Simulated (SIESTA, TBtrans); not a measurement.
**Transport through methylbenzenedithiolate between adatoms on two Au(111) faces, 3 x 3 cell**

A study of how the conductance of methylbenzenedithiolate between adatoms on two Au(111) faces, 3 x 3 cell changes with the level of theory. The current runs along the third cell vector; the first and last atoms are layers of the leads.

Main program and level: SIESTA 5.4.2 and TBtrans 5.4.2; PBE, numerical atomic orbitals (DZP), PseudoDojo norm-conserving files converted to PSML; other levels are named step by step, in the first sound run; inputs show where later runs differ.

### Step 1. The structure

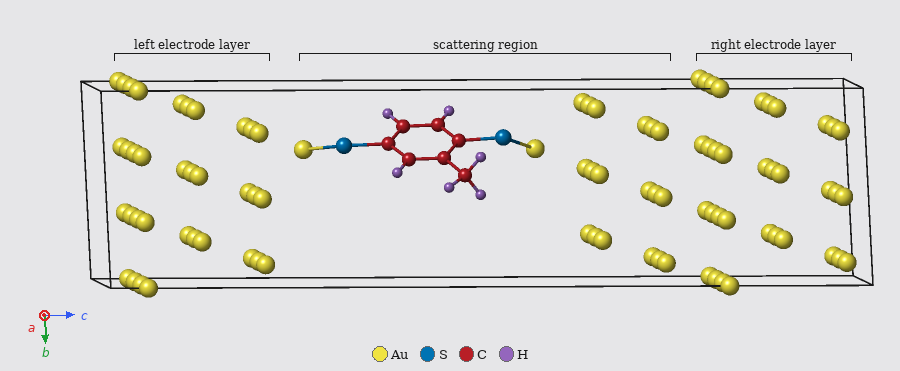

Start, viewed from the side, with the c axis across the page; gold yellow, sulfur blue, carbon red, hydrogen purple. Some periodic images of atoms are drawn too.

The cell holds 89 atoms: 74 Au, 2 S, 7 C and 6 H. Its edges and angles: a = 8.846 Å, b = 8.846 Å, c = 30.455 Å, α = 90.0°, β = 90.0°, γ = 60.0°. Regions: left electrode layer, 27 atoms (27 Au); scattering region, 35 atoms (20 Au, 2 S, 7 C and 6 H); right electrode layer, 27 atoms (27 Au). The structure's axis is c.

As a file:

```cif
data_structure
_symmetry_space_group_name_H-M 'P 1'
_symmetry_Int_Tables_number 1
_cell_length_a 8.8459
_cell_length_b 8.8459
_cell_length_c 30.4549
_cell_angle_alpha 90.000
_cell_angle_beta 90.000
_cell_angle_gamma 60.000
_cell_volume 2063.83
loop_
_atom_site_label
_atom_site_type_symbol
_atom_site_fract_x
_atom_site_fract_y
_atom_site_fract_z
_atom_site_occupancy
Au1 Au 0.00000 0.00000 0.03953 1
Au2 Au 0.00000 0.33333 0.03953 1
Au3 Au 0.00000 0.66667 0.03953 1
Au4 Au 0.33333 0.00000 0.03953 1
Au5 Au 0.33333 0.33333 0.03953 1
Au6 Au 0.33333 0.66667 0.03953 1
Au7 Au 0.66667 0.00000 0.03953 1
Au8 Au 0.66667 0.33333 0.03953 1
Au9 Au 0.66667 0.66667 0.03953 1
Au10 Au 0.11111 0.11111 0.11858 1
Au11 Au 0.11111 0.44444 0.11858 1
Au12 Au 0.11111 0.77778 0.11858 1
Au13 Au 0.44444 0.11111 0.11858 1
Au14 Au 0.44444 0.44444 0.11858 1
Au15 Au 0.44444 0.77778 0.11858 1
Au16 Au 0.77778 0.11111 0.11858 1
Au17 Au 0.77778 0.44444 0.11858 1
Au18 Au 0.77778 0.77778 0.11858 1
Au19 Au 0.22222 0.22222 0.19763 1
Au20 Au 0.22222 0.55556 0.19763 1
Au21 Au 0.22222 0.88889 0.19763 1
Au22 Au 0.55556 0.22222 0.19763 1
Au23 Au 0.55556 0.55556 0.19763 1
Au24 Au 0.55556 0.88889 0.19763 1
Au25 Au 0.88889 0.22222 0.19763 1
Au26 Au 0.88889 0.55556 0.19763 1
Au27 Au 0.88889 0.88889 0.19763 1
Au28 Au 0.33333 0.33333 0.26878 1
S29 S 0.55483 0.30349 0.31671 1
C30 C 0.55844 0.29411 0.37507 1
H31 H 0.42302 0.14790 0.37967 1
H32 H 0.69821 0.43410 0.38130 1
C33 C 0.48421 0.20974 0.39745 1
C34 C 0.63896 0.36960 0.39887 1
C35 C 0.48900 0.20254 0.44329 1
C36 C 0.64487 0.36343 0.44505 1
H37 H 0.78454 0.50591 0.44606 1
H38 H 0.43111 0.13502 0.45999 1
C39 C 0.56814 0.27938 0.46734 1
C40 C 0.73348 0.44676 0.46894 1
H41 H 0.84405 0.34910 0.48810 1
H42 H 0.64107 0.55064 0.49065 1
S43 S 0.56925 0.26402 0.52586 1
Au44 Au 0.33333 0.33333 0.57311 1
Au45 Au 0.11111 0.11111 0.64426 1
Au46 Au 0.11111 0.44444 0.64426 1
Au47 Au 0.11111 0.77778 0.64426 1
Au48 Au 0.44444 0.11111 0.64426 1
Au49 Au 0.44444 0.44444 0.64426 1
Au50 Au 0.44444 0.77778 0.64426 1
Au51 Au 0.77778 0.11111 0.64426 1
Au52 Au 0.77778 0.44444 0.64426 1
Au53 Au 0.77778 0.77778 0.64426 1
Au54 Au 0.22222 0.22222 0.72331 1
Au55 Au 0.22222 0.55556 0.72331 1
Au56 Au 0.22222 0.88889 0.72331 1
Au57 Au 0.55556 0.22222 0.72331 1
Au58 Au 0.55556 0.55556 0.72331 1
Au59 Au 0.55556 0.88889 0.72331 1
Au60 Au 0.88889 0.22222 0.72331 1
Au61 Au 0.88889 0.55556 0.72331 1
Au62 Au 0.88889 0.88889 0.72331 1
Au63 Au 0.00000 0.00000 0.80237 1
Au64 Au 0.00000 0.33333 0.80237 1
Au65 Au 0.00000 0.66667 0.80237 1
Au66 Au 0.33333 0.00000 0.80237 1
Au67 Au 0.33333 0.33333 0.80237 1
Au68 Au 0.33333 0.66667 0.80237 1
Au69 Au 0.66667 0.00000 0.80237 1
Au70 Au 0.66667 0.33333 0.80237 1
Au71 Au 0.66667 0.66667 0.80237 1
Au72 Au 0.11111 0.11111 0.88142 1
Au73 Au 0.11111 0.44444 0.88142 1
Au74 Au 0.11111 0.77778 0.88142 1
Au75 Au 0.44444 0.11111 0.88142 1
Au76 Au 0.44444 0.44444 0.88142 1
Au77 Au 0.44444 0.77778 0.88142 1
Au78 Au 0.77778 0.11111 0.88142 1
Au79 Au 0.77778 0.44444 0.88142 1
Au80 Au 0.77778 0.77778 0.88142 1
Au81 Au 0.22222 0.22222 0.96047 1
Au82 Au 0.22222 0.55556 0.96047 1
Au83 Au 0.22222 0.88889 0.96047 1
Au84 Au 0.55556 0.22222 0.96047 1
Au85 Au 0.55556 0.55556 0.96047 1
Au86 Au 0.55556 0.88889 0.96047 1
Au87 Au 0.88889 0.22222 0.96047 1
Au88 Au 0.88889 0.55556 0.96047 1
Au89 Au 0.88889 0.88889 0.96047 1
```

### Step 2. Bulk run of the lead

First the electrode alone: a periodic run of one principal layer, saved for the self-energies. Its Fermi level is the reference for all that follows.

ELEC.fdf reads:

```
SystemLabel ELEC
NumberOfAtoms 27
NumberOfSpecies 4
%block ChemicalSpeciesLabel
  1 79 Au
  2 16 S
  3 6 C
  4 1 H
%endblock ChemicalSpeciesLabel
LatticeConstant 1.0 Ang
%block LatticeVectors
  8.845906 0.000000 0.000000
  4.422953 7.660779 0.000000
  0.000000 0.000000 7.222652
%endblock LatticeVectors
AtomicCoordinatesFormat Ang
%block AtomicCoordinatesAndAtomicSpecies
  0.000000 0.000000 1.203775 1
  1.474318 2.553593 1.203775 1
  2.948635 5.107186 1.203775 1
  2.948635 0.000000 1.203775 1
  4.422953 2.553593 1.203775 1
  5.897271 5.107186 1.203775 1
  5.897271 0.000000 1.203775 1
  7.371588 2.553593 1.203775 1
  8.845906 5.107186 1.203775 1
  1.474318 0.851198 3.611326 1
  2.948635 3.404791 3.611326 1
  4.422953 5.958384 3.611326 1
  4.422953 0.851198 3.611326 1
  5.897271 3.404791 3.611326 1
  7.371588 5.958384 3.611326 1
  7.371588 0.851198 3.611326 1
  8.845906 3.404791 3.611326 1
  10.320223 5.958384 3.611326 1
  2.948635 1.702395 6.018877 1
  4.422953 4.255988 6.018877 1
  5.897271 6.809581 6.018877 1
  5.897271 1.702395 6.018877 1
  7.371588 4.255988 6.018877 1
  8.845906 6.809581 6.018877 1
  8.845906 1.702395 6.018877 1
  10.320223 4.255988 6.018877 1
  11.794541 6.809581 6.018877 1
%endblock AtomicCoordinatesAndAtomicSpecies
XC.Functional GGA
XC.Authors PBE
PAO.BasisSize DZP
PAO.EnergyShift 0.01 Ry
PAO.SplitNorm 0.15
Mesh.Cutoff 300 Ry
ElectronicTemperature 300 K
Spin non-polarized
MaxSCFIterations 200
SCF.MustConverge true
SCF.DM.Tolerance 0.0001
SCF.H.Tolerance 0.001 eV
SCF.Mixer.Method Pulay
SCF.Mixer.Weight 0.05
SCF.Mixer.History 10
WriteMullikenPop 1
%block kgrid.MonkhorstPack
  4 0 0 0.0
  0 4 0 0.0
  0 0 14 0.0
%endblock kgrid.MonkhorstPack
Diag.ParallelOverK true
TS.HS.Save true
TS.DE.Save true
```

Run with:

```console
> OMP_NUM_THREADS=1 mpirun -n 4 siesta ELEC.fdf > dzp.lead.out
```

The program printed:

```text
[set-up: chosen lines alone; mixer, timer, moment and ruler lines and repeats of a warning are left out throughout]
                           *  WELCOME TO SIESTA  *
reinit: Reading from file ELEC.fdf
reinit: System Label: ELEC
Semicore shell(s) with  8 electrons included in the valence for Au
%block PAO.Basis                 # Define Basis set
# WARNING: This information might be incomplete!
Au                    5                    # Species label, number of l-shells
 n=5   0   1                         # n, l, Nzeta
   2.437
   1.000
 n=6   0   2                         # n, l, Nzeta
   6.130      4.444
   1.000      1.000
 n=5   1   1                         # n, l, Nzeta
   2.867
   1.000
 n=6   1   1                         # n, l, Nzeta
   6.130
   1.000
 n=5   2   2                         # n, l, Nzeta
   4.668      3.122
   1.000      1.000
S                     2                    # Species label, number of l-shells
 n=3   0   2                         # n, l, Nzeta
   4.449      3.085
   1.000      1.000
 n=3   1   2 P   1                   # n, l, Nzeta, Polarization, NzetaPol
   5.501      3.851
   1.000      1.000
C                     2                    # Species label, number of l-shells
 n=2   0   2                         # n, l, Nzeta
   4.484      3.048
   1.000      1.000
 n=2   1   2 P   1                   # n, l, Nzeta, Polarization, NzetaPol
   5.436      3.692
   1.000      1.000
H                     1                    # Species label, number of l-shells
 n=1   0   2 P   1                   # n, l, Nzeta, Polarization, NzetaPol
   5.233      3.529
   1.000      1.000
%endblock PAO.Basis
siesta: System type = bulk
initatomlists: Number of atoms, orbitals, and projectors:     27   513   675
redata: Spin configuration                          = none
redata: Mesh Cutoff                                 =   300.0000 Ry
redata: Max. number of SCF Iter                     =      200
Total number of electrons:   513.000000
siesta: k-grid: Number of k-points = 124
Attempting to read DM from file... Failed...
InitMesh: MESH = 80 x 80 x 80 = 512000
InitMesh: Mesh cutoff (required, used) =   300.000   301.395 Ry
[...]
iscf     Eharris(eV)        E_KS(eV)     FreeEng(eV)     dDmax    Ef(eV) dHmax(eV)
   scf:    1  -108627.005085  -108759.407909  -108759.448964  1.796324  0.653290 11.994354
   scf:    2  -108798.777836  -108779.452378  -108779.488144  0.102115  0.378191 10.612743
   scf:    3  -108880.735139  -108849.945371  -108849.964465  0.660068 -1.448376  0.142286
   scf:    4  -108849.634711  -108849.823436  -108849.842462  0.023311 -1.532359  0.323848
   scf:    5  -108850.010333  -108849.955960  -108849.975327  0.023031 -1.576852  0.017772
   scf:    6  -108849.952146  -108849.954260  -108849.973635  0.001947 -1.564589  0.047842
   scf:    7  -108849.957882  -108849.956253  -108849.975537  0.001714 -1.565677  0.022636
   scf:    8  -108849.956871  -108849.956821  -108849.976017  0.002045 -1.568206  0.010495
mix: Pulay -- inversion failed, > SVD [rank/size] 3 / 7
   scf:    9  -108849.956893  -108849.956868  -108849.976076  0.000442 -1.566187  0.001778
   scf:   10  -108849.956864  -108849.956866  -108849.976079  0.000090 -1.566223  0.000473
SCF Convergence by DM+H criterion
max |DM_out - DM_in|         :     0.0000899296
max |H_out - H_in|      (eV) :     0.0004730189
SCF cycle converged after 10 iterations
[...]
siesta: E_KS(eV) =          -108849.9569
[...]
Max    0.017453    constrained
[...]
siesta: Final energy (eV):
siesta:  Band Struct. =  -16898.982549
siesta:       Kinetic =   31191.780470
siesta:       Hartree =   19979.681488
siesta:         Edftu =       0.000000
siesta:       Eso     =       0.000000
siesta:    Ext. field =       0.000000
siesta:         Exch. =  -18010.371969
siesta:         Corr. =   -1113.691169
siesta:     Bulk bias =       0.000000
siesta:   Exch.-corr. =  -19124.063138
siesta:  Ion-electron =  -74327.798215
siesta:       Ion-ion =  -66569.557471
siesta:       Ekinion =       0.000000
siesta: D3 dispersion =       0.000000
siesta:         Total = -108849.956866
siesta:         Fermi =      -1.566223
[...]
WARNING: BASIS_ENTHALPY and BASIS_HARRIS_ENTHALPY files are deprecated. They will be removed in future releases.
[...]
Mulliken Atomic Populations:
Atom #   charge [q] valence [e]  Species
     1    -0.000243   19.000243  Au
     2     0.000006   18.999994  Au
     3     0.000006   18.999994  Au
     4     0.000006   18.999994  Au
     5     0.000020   18.999980  Au
     6     0.000006   18.999994  Au
     7     0.000006   18.999994  Au
     8     0.000006   18.999994  Au
     9    -0.000070   19.000070  Au
    10     0.000094   18.999906  Au
    11     0.000011   18.999989  Au
    12     0.000094   18.999906  Au
    13     0.000011   18.999989  Au
    14     0.000011   18.999989  Au
    15     0.000065   18.999935  Au
    16     0.000094   18.999906  Au
    17     0.000065   18.999935  Au
    18     0.000065   18.999935  Au
    19    -0.000007   19.000007  Au
    20    -0.000007   19.000007  Au
    21    -0.000100   19.000100  Au
    22    -0.000007   19.000007  Au
    23     0.000023   18.999977  Au
    24     0.000023   18.999977  Au
    25    -0.000100   19.000100  Au
    26     0.000022   18.999978  Au
    27    -0.000100   19.000100  Au
--------------------
 Total     0.000000
[...]
Job completed
Job completed
```

Elapsed: 3 min, on 4 MPI ranks of Arm Neoverse V1, shared host; peak memory 1.1 GiB.

This step gave:

```yaml
free_energy: -108849.9761 eV
fermi_energy: -1.566 eV
orbitals: 513
largest_coupling_past_the_next_principal_layer: 0 eV
```

SIESTA lists orbital radii in bohr. The longest on the lead's atoms, 6.13 bohr, is 3.24 Å, so two such orbitals overlap up to 6.49 Å; the nearest atoms of layers two apart are 9.78 Å apart. The projectors of the pseudopotentials let the Hamiltonian reach a little farther than the overlap.

The open system couples each principal layer to its neighbours alone. The stored Hamiltonian has no element past the next layer.

(Part 1 of 3 ends here.)

[Logs are printed without paths, hosts, clocks, repeated set-up lines and the standing remarks that a program may print on its own settings, such as how far it seeks lower states.]

[Hosts, paths, dates, database ids (printed as entryN), source tags and the programs' standing remarks are cut or masked in the printed files.]

[The hand estimate by Mott's formula is printed only where it lies within 25 % of the full integral.]
